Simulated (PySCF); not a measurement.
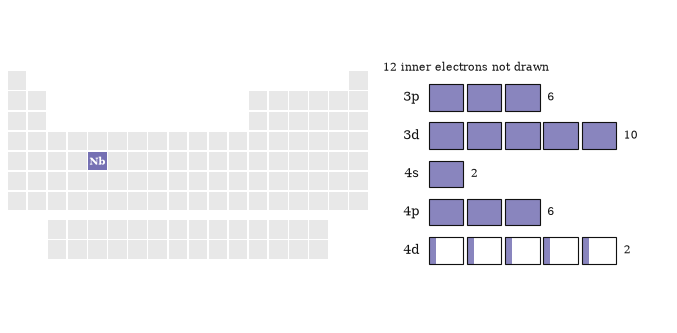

Figure 1. Left, the place of niobium in the periodic table; right, the outer shells of the nominal configuration: a box for each of the 2l + 1 orbitals, shaded by the share of the shell that is filled, with the electron count at the right.

## Run report: Nb³⁺, atomic calculation

- system: Nb³⁺, configuration 1s2 2s2 2p6 3s2 3p6 3d10 4s2 4p6 4d2, multiplicity 3.
- method: unrestricted LDA, aug-cc-pwCVDZ-PP with ECP28, scalar-relativistic core potential (PySCF)

The input:
```python
from pyscf import gto, scf, dft, mp, cc
mol = gto.M(atom="Nb 0 0 0", charge=3, spin=2, symmetry="D2h",
            basis="aug-cc-pwCVDZ-PP",
            ecp="aug-cc-pwCVDZ-PP")
mf = dft.UKS(mol, xc="LDA,VWN")
mf.irrep_nelec = {'Ag': (2, 1), 'B1g': (1, 0), 'B1u': (1, 1), 'B2u': (1, 1), 'B3u': (1, 1)}
mf.kernel()
```

The script is an equivalent of what the driver set up; the driver started from orbitals of its own, so the log can be shorter than this script's would be, and it computed the properties (radii, ⟨L²⟩, response) afterwards. It held the occupations shell by shell, which the script's counts by irreducible representation don't always enforce.

Output (extracts):
```
damping factor = 0
level_shift factor = 0
DIIS = <class 'pyscf.scf.diis.CDIIS'>
diis_start_cycle = 1
diis_space = 10
diis_damp = 0
SCF conv_tol = 1e-09
SCF conv_tol_grad = None
number electrons alpha = 6  beta = 4
XC functionals = LDA,VWN
    P. A. M. Dirac.,  Math. Proc. Cambridge Philos. Soc. 26, 376 (1930)
    F. Bloch.,  Z. Phys. 57, 545 (1929)
    S. H. Vosko, L. Wilk, and M. Nusair.,  Can. J. Phys. 58, 1200 (1980)
cycle= 1 E= -54.7464525548725  delta_E= -0.00132  |g|= 0.0112  |ddm|= 0.349
cycle= 2 E= -54.7464849882884  delta_E= -3.24e-05  |g|= 0.0051  |ddm|= 0.0279
cycle= 3 E= -54.7464931427476  delta_E= -8.15e-06  |g|= 2.3e-05  |ddm|= 0.00845
cycle= 4 E= -54.7464931429201  delta_E= -1.73e-10  |g|= 1.13e-06  |ddm|= 9.32e-05
converged SCF energy = -54.7464931429201  <S^2> = 2.000215  2S+1 = 3.0001433
```

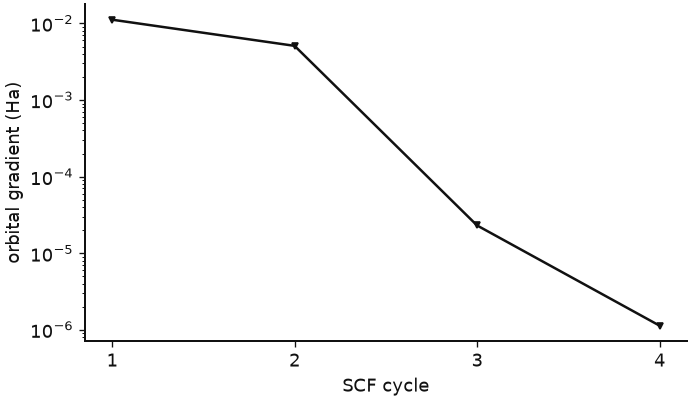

Figure 2. Convergence: orbital gradient against the SCF cycle. The residual falls at every step. It goes from 0.011 to 1.1×10⁻⁶ in 4 steps.

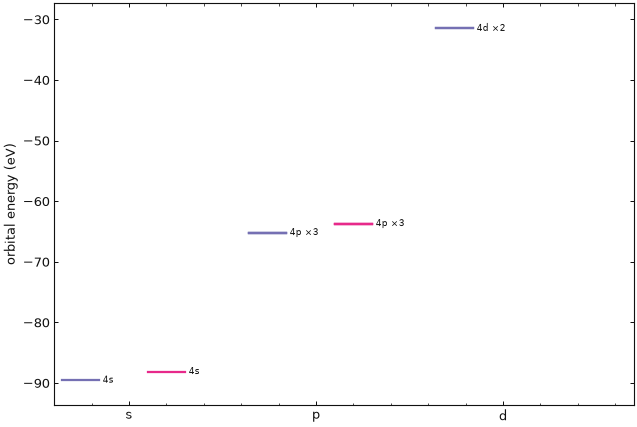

Figure 3. Orbital energies of the mean field, from the top down to −89.5 eV, by angular momentum, α spin at the left of each column and β at the right; ×n counts the orbitals under one label. The highest filled orbital is 4d α at −31.4 eV, the lowest empty one d α at −31.0 eV.

Results in brief:

```
                                                quantity                      value
                                                 outcome                  converged
total energy (valence electrons, under a core potential)         −54.746493 hartree
                                                    ⟨S²⟩                      2.000
                                                    ⟨L²⟩                      12.00
                                          SCF iterations                          4
                                                hardware  1 CPU thread, shared host
                                                CPU time   0.66 s (integrals apart)
```
